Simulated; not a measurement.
Si64Ni15B2 (interface cell), 81 atoms, a = 6.65 Å, b = 6.65 Å, c = 34.92 Å, α = 90.00°, β = 90.00°, γ = 120.00°.

Computed without spin polarisation.

Level of theory: DFT PBEsol, scalar-relativistic, plane waves, PAW.

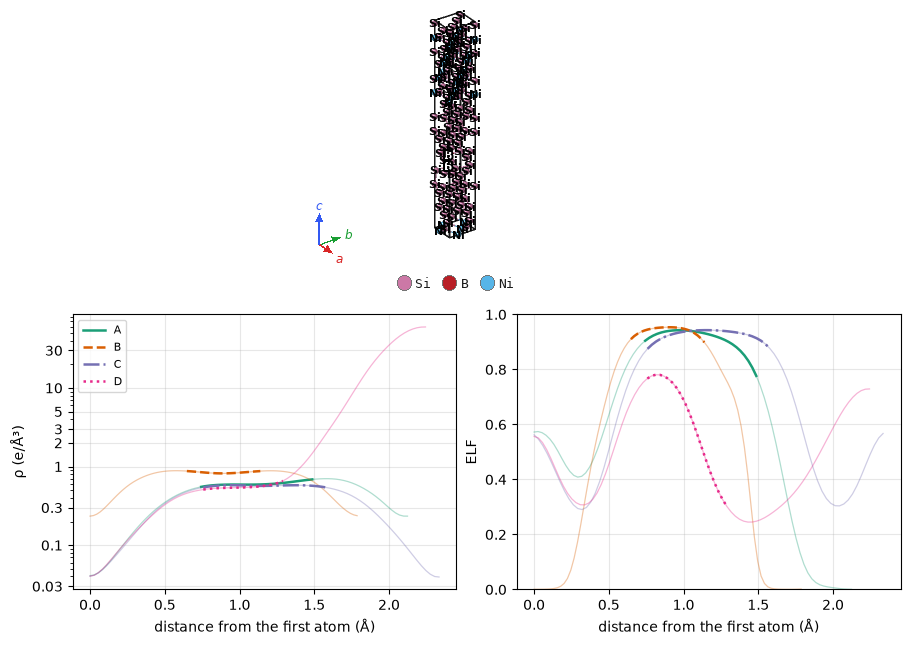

Si64Ni15B2 (interface cell). Valence electron density and ELF along straight lines between neighbouring atoms. Thin, pale parts lie inside the atomic spheres. The structure is drawn too.

In a PAW calculation such maps are meaningful between the atoms, not at the nuclei.

**Which curve belongs to which contact (B–B, Si–B, Si–Ni and Si–Si)? The first atom named is at distance zero.**

Curve A: Si–B (2.12 Å): the density is about 0.59 e/Å³ at the midpoint; the ELF peaks at about 0.95 between the atoms. Curve B: B–B (1.79 Å): ρ is about 0.82 e/Å³ halfway; the ELF peaks at about 0.95 between the atoms. Curve C: Si–Si (2.33 Å): ρ at the midpoint is about 0.57 e/Å³; the ELF peaks at about 0.95 between the atoms. Curve D: Si–Ni (2.24 Å): ρ is about 0.56 e/Å³ halfway; the ELF peaks at about 0.80 in the valence shell of Si, 0.8 Å from its nucleus, and is about 0.50 at the midpoint.

Timing: the PBEsol relaxation behind this (81 atoms in its input) took 4.1 min (wall time) on 8 threads of Intel Xeon Platinum 8259CL (Skylake/Cascade Lake), with a peak memory of 15 GiB. The host was shared, so the time is rough. The program was a development build.
